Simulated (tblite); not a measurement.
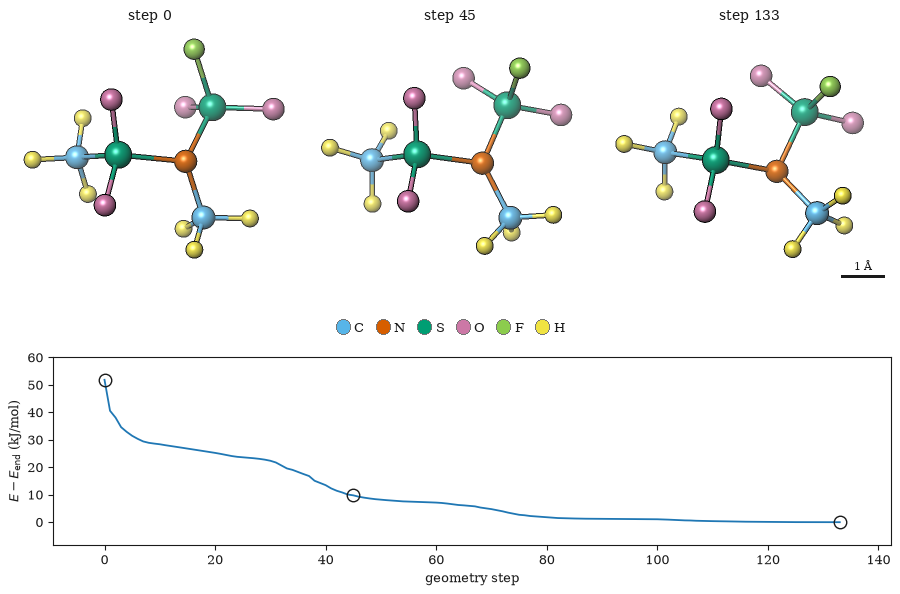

Frames of a relaxation of C2H6FNO4S2, marked on the history of the run. The picture is a ball-and-stick view, seen at a tilt.

Computed with GFN2-xTB geometry optimisation, gas phase (tblite). 

Question: Describe the path.

Answer: An H atom moves most after the best rigid fit: 1.50 Å. Largest moves by element: H 1.50 Å, O 1.33 Å, F 1.29 Å, N 0.69 Å, C 0.46 Å, S 0.34 Å. Among the contacts that change: O–S 1.455 → 1.411 Å, N–S 1.667 → 1.624 Å, N–S 1.679 → 1.710 Å, F–S 1.588 → 1.611 Å. Among the angles between lasting bonds that change: N–S–F 109.2° → 101.7°, S–N–S 116.8° → 111.7°, H–C–H 105.5° → 109.7°. After 133 geometry steps the energy has fallen by 51.9 kJ/mol. From step 0 to 45: an O atom moves most (1.00 Å), energy −42.1 kJ/mol. From step 45 to 133: an H atom moves most (0.89 Å), energy −9.78 kJ/mol.

| step | E − E(0), kJ/mol |
| --- | --- |
| 0 | 0.00 |
| 1 | -11.28 |
| 2 | -13.77 |
| 3 | -17.25 |
| 4 | -18.95 |
| 5 | -20.39 |
| 6 | -21.50 |
| 7 | -22.45 |
| 8 | -22.95 |
| 9 | -23.24 |
| 10 | -23.48 |
| 16 | -25.37 |
| 23 | -27.77 |
| 29 | -29.09 |
| 36 | -34.34 |
| 42 | -40.41 |
| 49 | -43.49 |
| 55 | -44.36 |
| 62 | -45.08 |
| 68 | -46.53 |
| 75 | -49.18 |
| 81 | -50.23 |
| 88 | -50.62 |
| 94 | -50.71 |
| 101 | -50.87 |
| 107 | -51.35 |
| 114 | -51.63 |
| 120 | -51.80 |
| 127 | -51.85 |
| 133 | -51.87 |
